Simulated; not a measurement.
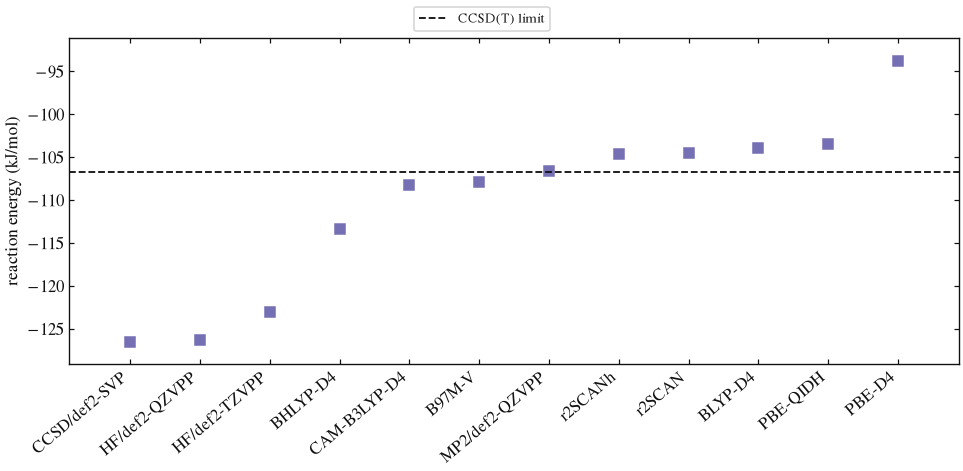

Electronic reaction energy of CH₄Zn ([CH3][ZnH]) + SiH₃OF (O[SiH2]F) → ZnSiH₃OF (F[SiH2][O][ZnH]) + CH₄ (C) (SMILES in brackets) at several levels (functionals in def2-TZVPP unless a basis is named), isolated molecules at PBE0-D4 triple-zeta geometries, minima by their frequencies, no zero-point or thermal terms. The line is frozen-core CCSD(T) at the basis limit (MP2 extrapolated from triple and quadruple zeta, plus CCSD(T) less MP2 in a smaller set). Choice of cores on heavy atoms: Zn/Cu 3s3p. PBE-QIDH holds a correlation term that converges slowly with the basis, so part of the distance to the limit is basis error. No dispersion term is added to r2SCANh, r2SCAN and PBE-QIDH. The distance of CCSD/def2-SVP and MP2/def2-QZVPP to the limit includes basis error.

Question: Which level comes closest to the line (CCSD(T) limit), and which misses most?

Answer: Closest MP2/def2-QZVPP (−106.6 kJ/mol), against −106.8 kJ/mol; farthest CCSD/def2-SVP (−126.5 kJ/mol).

Question: Give the values.

Answer:
| level | kJ/mol | less CCSD(T) limit |
| --- | --- | --- |
| CCSD/def2-SVP | −126.5 | −19.7 |
| HF/def2-QZVPP | −126.3 | −19.5 |
| HF/def2-TZVPP | −123.1 | −16.3 |
| BHLYP-D4 | −113.4 | −6.7 |
| CAM-B3LYP-D4 | −108.3 | −1.5 |
| B97M-V | −108.0 | −1.2 |
| MP2/def2-QZVPP | −106.6 | 0.1 |
| r2SCANh | −104.6 | 2.2 |
| r2SCAN | −104.6 | 2.2 |
| BLYP-D4 | −104.0 | 2.8 |
| PBE-QIDH | −103.5 | 3.3 |
| PBE-D4 | −93.8 | 13.0 |
| CCSD(T) limit | −106.8 | 0.0 |

Caveats: no scalar relativity up to krypton; one conformer of each flexible molecule.
